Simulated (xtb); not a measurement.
Run report: C$_{3}$H$_{6}$OSi, geometry relaxation (part 2 of 2)

Continued. System: C$_{3}$H$_{6}$OSi. Method: GFN1-xTB, ALPB solvent ch2cl2 (xtb 6.7.1 later snapshot). The starting geometry was optimised with GFN1-xTB.

Geometry of the input (Å):
```
C  -1.5828  -1.5779  1.6537
C  -0.7512  -0.7481  0.7850
C  -0.0680  -0.0683  0.0728
O  0.6732  0.6712  -0.7023
Si 1.5943  1.5894  -1.6660
H  -1.1087  -1.7014  2.6299
H  -1.7282  -2.5657  1.2108
H  -2.5615  -1.1151  1.7990
H  1.2808  2.9745  -1.3845
H  2.9786  1.2935  -1.3627
H  1.2734  1.2480  -3.0358
```

Log, continued:
```
11
 xtb: 6.7.1
C           -1.58412628645852       -1.57920787125748        1.65508562052576
C           -0.75240425333061       -0.74941867335685        0.78602535670727
C           -0.06918287534929       -0.06949927913931        0.07357629239895
O            0.67398525706814        0.67183249128732       -0.70324428984808
Si           1.59637022836820        1.59147454887025       -1.66814999060958
H           -1.11000773073650       -1.70243649275859        2.63118781341589
H           -1.72958972828340       -2.56703676701259        1.21260836771341
H           -2.56264154400694       -1.11645915801811        1.80041972709864
H            1.28213867015747        2.97593663621544       -1.38555190052133
H            2.98028988265603        1.29511287422913       -1.36437255947886
H            1.27516837991541        1.24971169094079       -3.03759443740208

 Bond Distances (Angstroems)
 ---------------------------
C1-C2=1.4614         C1-H6=1.0921         C1-H7=1.0921         C1-H8=1.0921         C2-C1=1.4614         C2-C3=1.1986
C3-C2=1.1986         C3-O4=1.3059         O4-C3=1.3059         O4-Si5=1.6210        Si5-O4=1.6210        Si5-H9=1.4475
Si5-H10=1.4475       Si5-H11=1.4475       H6-C1=1.0921         H7-C1=1.0921         H8-C1=1.0921         H9-Si5=1.4475
H10-Si5=1.4475       H11-Si5=1.4475
 C  H  Rav=1.0921 sigma=0.0000  Rmin=1.0921  Rmax=1.0921     3
 C  C  Rav=1.3300 sigma=0.1314  Rmin=1.1986  Rmax=1.4614     2
 O  C  Rav=1.3059 sigma=0.0000  Rmin=1.3059  Rmax=1.3059     1
 Si H  Rav=1.4475 sigma=0.0000  Rmin=1.4475  Rmax=1.4475     3
 Si O  Rav=1.6210 sigma=0.0000  Rmin=1.6210  Rmax=1.6210     1

 selected bond angles (degree)
 --------------------
H6-C1-C2=110.40                H7-C1-C2=110.39                H7-C1-H6=108.53                H8-C1-C2=110.39
H8-C1-H6=108.53                H8-C1-H7=108.53                C3-C2-C1=179.94                O4-C3-C2=179.94
Si5-O4-C3=179.97               H9-Si5-O4=107.63               H10-Si5-O4=107.63              H10-Si5-H9=111.25
H11-Si5-O4=107.63              H11-Si5-H9=111.24              H11-Si5-H10=111.24

 selected dihedral angles (degree)
 ---------------------------------
C3-C2-C1-H6= 45.68            C3-C2-C1-H7=285.68            C3-C2-C1-H8=165.68            O4-C3-C2-C1=168.59
Si5-O4-C3-C2=279.07           H9-Si5-O4-C3=141.69           H10-Si5-O4-C3=261.69          H11-Si5-O4-C3= 21.69
           -------------------------------------------------
          |                Final Singlepoint                |
           -------------------------------------------------

          ...................................................
          :                      SETUP                      :
          :.................................................:
          :  # basis functions                  38          :
          :  # atomic orbitals                  37          :
          :  # shells                           23          :
          :  # electrons                        28          :
          :  # halogen bonds                     0          :
          :  max. iterations                   250          :
          :  Hamiltonian                  GFN1-xTB          :
          :  restarted?                      false          :
          :  GBSA solvation                   true          :
          :  PC potential                    false          :
          :  electronic temp.          300.0000000     K    :
          :  accuracy                    1.0000000          :
          :  -> integral cutoff          0.2500000E+02      :
          :  -> integral neglect         0.1000000E-07      :
          :  -> SCF convergence          0.1000000E-05 Eh   :
          :  -> wf. convergence          0.2000000E-04 e    :
          :  Broyden damping             0.4000000          :
          :  net charge                          0          :
          :  unpaired electrons                  0          :
          ...................................................

 iter      E             dE          RMSdq      gap      omega  full diag
   1    -16.4122596 -0.164123E+02  0.226E-06    6.41       0.0  T
   2    -16.4122596 -0.532907E-13  0.585E-07    6.41   51575.9  T
   3    -16.4122596  0.710543E-14  0.346E-07    6.41   87172.4  T

   *** convergence criteria satisfied after 3 iterations ***

         #    Occupation            Energy/Eh            Energy/eV
      -------------------------------------------------------------
         1        2.0000           -0.8177937             -22.2533
       ...           ...                  ...                  ...
         8        2.0000           -0.5338225             -14.5261
         9        2.0000           -0.5338195             -14.5260
        10        2.0000           -0.5329832             -14.5032
        11        2.0000           -0.4645503             -12.6411
        12        2.0000           -0.4645478             -12.6410
        13        2.0000           -0.4295948             -11.6899
        14        2.0000           -0.4295936             -11.6898 (HOMO)
        15                         -0.1939857              -5.2786 (LUMO)
        16                         -0.1799477              -4.8966
        17                         -0.1799398              -4.8964
        18                         -0.1473731              -4.0102
        19                         -0.1473634              -4.0100
       ...                                ...                  ...
        37                          1.4706252              40.0177
      -------------------------------------------------------------
                  HL-Gap            0.2356079 Eh            6.4112 eV
             Fermi-level           -0.3117897 Eh           -8.4842 eV

 SCC (total)                   0 d,  0 h,  0 min,  0.009 sec
 SCC setup                      ...        0 min,  0.001 sec (  6.842%)
 Dispersion                     ...        0 min,  0.000 sec (  0.308%)
 classical contributions        ...        0 min,  0.000 sec (  0.127%)
 integral evaluation            ...        0 min,  0.002 sec ( 25.622%)
 iterations                     ...        0 min,  0.001 sec ( 11.256%)
 molecular gradient             ...        0 min,  0.005 sec ( 53.806%)
 printout                       ...        0 min,  0.000 sec (  1.868%)

         :::::::::::::::::::::::::::::::::::::::::::::::::::::
         ::                     SUMMARY                     ::
         :::::::::::::::::::::::::::::::::::::::::::::::::::::
         :: total energy             -16.171191281322 Eh    ::
         :: w/o Gsasa/hb/shift       -16.166294975545 Eh    ::
         :: gradient norm              0.000965852914 Eh/a0 ::
         :: HOMO-LUMO gap              6.411217534709 eV    ::
         ::.................................................::
         :: SCC energy               -16.412259619067 Eh    ::
         :: -> electrostatic           0.022439971496 Eh    ::
         :: -> Gsolv                  -0.006543930829 Eh    ::
         ::    -> Gelec               -0.001647625053 Eh    ::
         ::    -> Gsasa               -0.008236436174 Eh    ::
         ::    -> Ghb                  0.000000000000 Eh    ::
         ::    -> Gshift               0.003340130398 Eh    ::
         :: repulsion energy           0.244054998712 Eh    ::
         :: dispersion energy         -0.002986660967 Eh    ::
         :: halogen bond corr.         0.000000000000 Eh    ::
         :: add. restraining           0.000000000000 Eh    ::
         :: total charge               0.000000000000 e     ::
         :::::::::::::::::::::::::::::::::::::::::::::::::::::

           -------------------------------------------------
          |                Property Printout                |
           -------------------------------------------------

    * Orbital Energies and Occupations

         #    Occupation            Energy/Eh            Energy/eV
      -------------------------------------------------------------
         1        2.0000           -0.8177937             -22.2533
         2        2.0000           -0.6953401             -18.9212
         3        2.0000           -0.6463410             -17.5878
         4        2.0000           -0.6296380             -17.1333
         5        2.0000           -0.6098645             -16.5953
         6        2.0000           -0.6098644             -16.5953
         7        2.0000           -0.5758672             -15.6701
         8        2.0000           -0.5338225             -14.5261
         9        2.0000           -0.5338195             -14.5260
        10        2.0000           -0.5329832             -14.5032
        11        2.0000           -0.4645503             -12.6411
        12        2.0000           -0.4645478             -12.6410
        13        2.0000           -0.4295948             -11.6899
        14        2.0000           -0.4295936             -11.6898 (HOMO)
        15                         -0.1939857              -5.2786 (LUMO)
        16                         -0.1799477              -4.8966
        17                         -0.1799398              -4.8964
        18                         -0.1473731              -4.0102
        19                         -0.1473634              -4.0100
        20                         -0.1384644              -3.7678
        21                         -0.0646644              -1.7596
        22                         -0.0646607              -1.7595
        23                         -0.0530760              -1.4443
        24                         -0.0530747              -1.4442
        25                         -0.0386048              -1.0505
       ...                                ...                  ...
        37                          1.4706252              40.0177
      -------------------------------------------------------------
                  HL-Gap            0.2356079 Eh            6.4112 eV
             Fermi-level           -0.3117897 Eh           -8.4842 eV

  Mulliken/CM5 charges         n(s)   n(p)   n(d)
     1     -0.04043 -0.18296   0.992  3.049  0.000
     2     -0.14583 -0.15580   1.081  3.065  0.000
     3      0.21636  0.24679   0.959  2.824  0.000
     4     -0.33489 -0.37879   1.624  4.711  0.000
     5      0.36893  0.10617   1.186  1.704  0.741
     6      0.04358  0.09525   0.956  0.000  0.000
     7      0.04358  0.09525   0.956  0.000  0.000
     8      0.04358  0.09524   0.956  0.000  0.000
     9     -0.06496  0.02629   1.065  0.000  0.000
    10     -0.06496  0.02629   1.065  0.000  0.000
    11     -0.06496  0.02628   1.065  0.000  0.000

Wiberg/Mayer (AO) data.
largest (>0.10) Wiberg bond orders for each atom

 ---------------------------------------------------------------------------
     #   Z sym  total        # sym  WBO       # sym  WBO       # sym  WBO
 ---------------------------------------------------------------------------
     1   6      3.994 --     2      1.057     8      0.970     6      0.970
                             7      0.970
     2   6      3.970 --     3      2.725     1      1.057     4      0.107
     3   6      3.892 --     2      2.725     4      1.049
     4   8      2.504 --     5      1.321     3      1.049     2      0.107
     5  14      4.235 --     4      1.321    10      0.944    11      0.944
                             9      0.944
     6   1      1.005 --     1      0.970
     7   1      1.005 --     1      0.970
     8   1      1.005 --     1      0.970
     9   1      0.991 --     5      0.944
    10   1      0.991 --     5      0.944
    11   1      0.991 --     5      0.944
 ---------------------------------------------------------------------------

Topologies differ in total number of bonds
Writing topology from bond orders to xtbtopo.mol

 dipole moment from electron density (au)
     X       Y       Z
  -0.2032  -0.2033   0.2128  total (Debye):    0.909

           -------------------------------------------------
          |                Geometry Summary                 |
           -------------------------------------------------

      molecular mass/u    :       86.1647558
   center of mass at/Å    :        0.3117314       0.3107874      -0.3254639
  moments of inertia/u·Å² :        0.8923251E+01   0.3980956E+03   0.3980956E+03
rotational constants/cm⁻¹ :        0.1889181E+01   0.4234569E-01   0.4234569E-01

 * 9 selected distances

     #   Z          #   Z                                           value/Å
     2   6          3   6                                         1.1986099
     3   6          4   8                                         1.3058799
     4   8          5  14                                         1.6209809 (max)
     1   6          6   1                                         1.0921307 (min)
     1   6          7   1                                         1.0921318
     1   6          8   1                                         1.0921313
     5  14          9   1                                         1.4475285
     5  14         10   1                                         1.4475306
     5  14         11   1                                         1.4475327

 * 5 distinct bonds (by element types)

   Z      Z             #   av. dist./Å        max./Å        min./Å
   1 H    6 C           3     1.0921312     1.0921318     1.0921307
   6 C    6 C           1     1.1986099     1.1986099     1.1986099
   6 C    8 O           1     1.3058799     1.3058799     1.3058799
   1 H   14 Si          3     1.4475306     1.4475327     1.4475285
   8 O   14 Si          1     1.6209809     1.6209809     1.6209809

optimized geometry written to: xtbopt.xyz

           -------------------------------------------------
          | TOTAL ENERGY              -16.171191281322 Eh   |
          | GRADIENT NORM               0.000965852914 Eh/α |
          | HOMO-LUMO GAP               6.411217534709 eV   |
           -------------------------------------------------

------------------------------------------------------------------------
------------------------------------------------------------------------
 total:
 *  cpu-time:     0 d,  0 h,  0 min,  0.060 sec
 * ratio c/w:     1.000 speedup
 SCF:
 *  cpu-time:     0 d,  0 h,  0 min,  0.012 sec
 * ratio c/w:     1.000 speedup
 ANC optimizer:
 *  cpu-time:     0 d,  0 h,  0 min,  0.040 sec
 * ratio c/w:     1.000 speedup
```

File xtbopt.xyz:
```
11
 energy: -16.171191281322 gnorm: 0.000965852914 xtb: 6.7.1
C           -1.58412628645852       -1.57920787125748        1.65508562052576
C           -0.75240425333061       -0.74941867335685        0.78602535670727
C           -0.06918287534929       -0.06949927913931        0.07357629239895
O            0.67398525706814        0.67183249128732       -0.70324428984808
Si           1.59637022836820        1.59147454887025       -1.66814999060958
H           -1.11000773073650       -1.70243649275859        2.63118781341589
H           -1.72958972828340       -2.56703676701259        1.21260836771341
H           -2.56264154400694       -1.11645915801811        1.80041972709864
H            1.28213867015747        2.97593663621544       -1.38555190052133
H            2.98028988265603        1.29511287422913       -1.36437255947886
H            1.27516837991541        1.24971169094079       -3.03759443740208
```

Standard error:
```
normal termination of xtb
```

Trajectory as extended XYZ (Å, eV, eV/Å), 3 frames, from step=0 to step=2:
```
11
Properties=species:S:1:pos:R:3 step=0 energy=-440.04030
C    -1.5828   -1.5779    1.6537
C    -0.7512   -0.7481    0.7850
C    -0.0680   -0.0683    0.0728
O     0.6733    0.6712   -0.7023
Si    1.5943    1.5894   -1.6660
H    -1.1087   -1.7014    2.6299
H    -1.7282   -2.5657    1.2108
H    -2.5615   -1.1151    1.7990
H     1.2808    2.9745   -1.3845
H     2.9786    1.2935   -1.3627
H     1.2734    1.2480   -3.0358
11
Properties=species:S:1:pos:R:3 step=1 energy=-440.04050
C    -1.5836   -1.5787    1.6544
C    -0.7519   -0.7489    0.7855
C    -0.0685   -0.0687    0.0732
O     0.6738    0.6717   -0.7028
Si    1.5954    1.5905   -1.6671
H    -1.1094   -1.7020    2.6306
H    -1.7290   -2.5664    1.2117
H    -2.5621   -1.1159    1.7998
H     1.2815    2.9753   -1.3850
H     2.9795    1.2943   -1.3636
H     1.2743    1.2487   -3.0367
11
Properties=species:S:1:pos:R:3 step=2 energy=-440.04053
C    -1.5841   -1.5792    1.6551
C    -0.7524   -0.7494    0.7860
C    -0.0692   -0.0695    0.0736
O     0.6740    0.6718   -0.7032
Si    1.5964    1.5915   -1.6682
H    -1.1100   -1.7024    2.6312
H    -1.7296   -2.5670    1.2126
H    -2.5626   -1.1165    1.8004
H     1.2821    2.9759   -1.3856
H     2.9803    1.2951   -1.3644
H     1.2752    1.2497   -3.0376
```

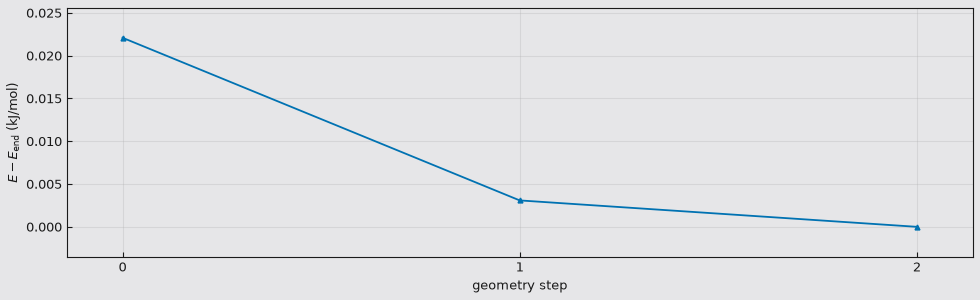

Progress of the relaxation, step by step (steps are counted from 0). The energy falls by 0.02 kJ/mol in 2 geometry steps. No atom moves by more than 0.005 Å after the best rigid fit.

Summary:

- outcome: converged
- electrons treated: 28
- total energy: −16.171191 hartree
- dispersion energy: −0.002987 hartree
- solvation energy: −0.006544 hartree
- basis functions: 38
- HOMO: −11.69 eV
- LUMO: −5.28 eV
- dipole moment: 0.91 D
- peak memory: 0.072 GiB

Remarks:

Settings noted for this run: method = gfn1-xtb; task = optimise; x = {"surface_grid": "tight"}; geo = {"prev": "A"}; sm = ALPB; solvent = ch2cl2.
